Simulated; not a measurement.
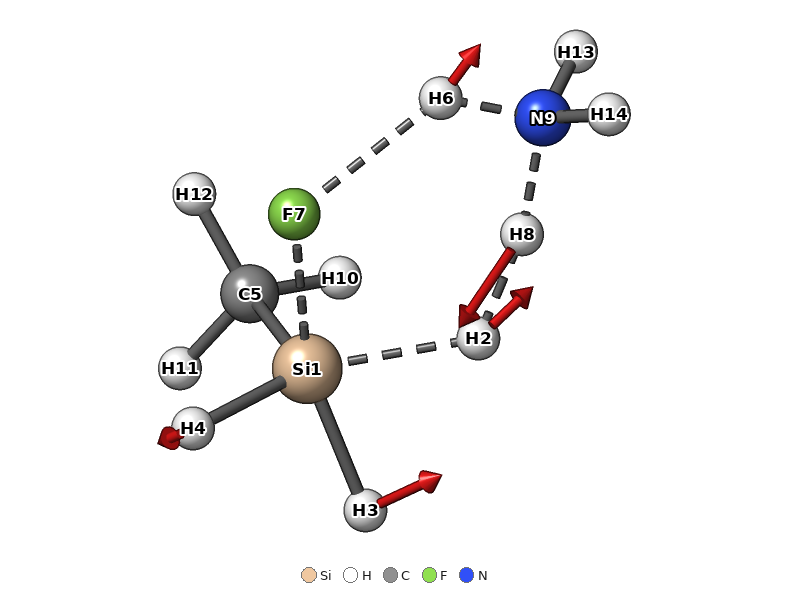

The arrows show one normal mode. Broken sticks mark bonds that form or break. Harmonic vibrations computed with RKS PBE0-D4/def2-TZVP at a stationary point of the same level. It is a saddle point of order 1.

> Estimate its harmonic wavenumber.

549i cm⁻¹; it is mode 1 of 36 counted from the lowest. It is the reaction coordinate: Si1–F7 forms (1.76 Å), H2–H8 forms (1.11 Å), H6–N9 forms (1.03 Å), Si1–H2 breaks (1.66 Å), H6–F7 breaks (1.79 Å), H8–N9 breaks (1.20 Å), or the reverse.

Timing: the PBE0-D4/def2-TZVP vibrational analysis behind this (14 atoms in its input) took 84 s of wall time on 8 threads of Arm Neoverse V2. The host was shared, so the time is rough. The program was a development build.
